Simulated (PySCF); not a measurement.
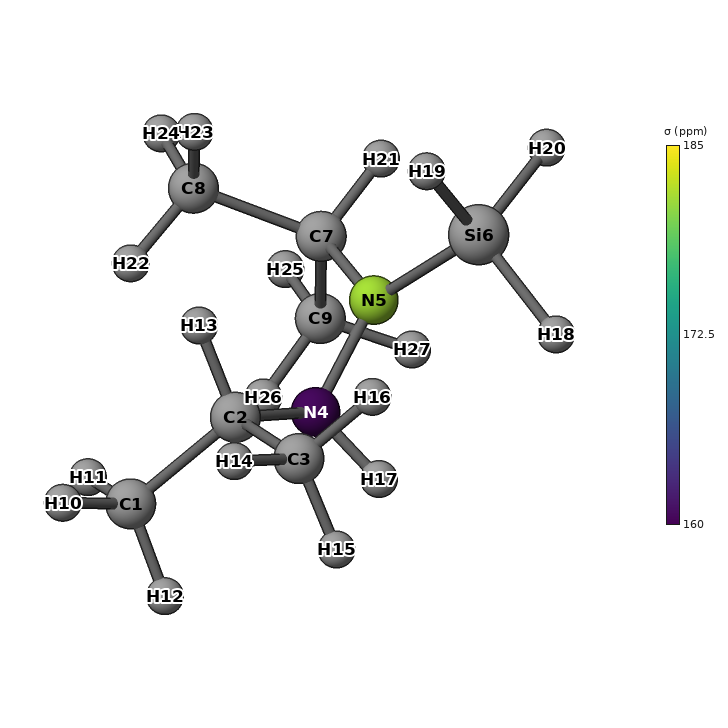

Atoms are coloured by their isotropic NMR shieldings (N only, the others grey). Computed geometry: GFN2-xTB optimisation. No frequency run is at hand to confirm it as a minimum. Method: GIAO PBE0/pcSseg-1 NMR shielding, non-relativistic, gas phase (PySCF 2.14.0).

List the isotropic NMR shieldings of the N atoms.

```tsv
atom	σ (ppm)
N4	160.6
N5	181.5
```

The geometry is semi-empirical. Around Si such bond lengths and angles can be off by a tenth of an ångström or more and by several degrees, and values that hang on the shape move with them.

The PBE0/pcSseg-1 NMR shielding run behind this (27 atoms in its input) needed 3.6 min of wall time on one thread (processor not recorded).
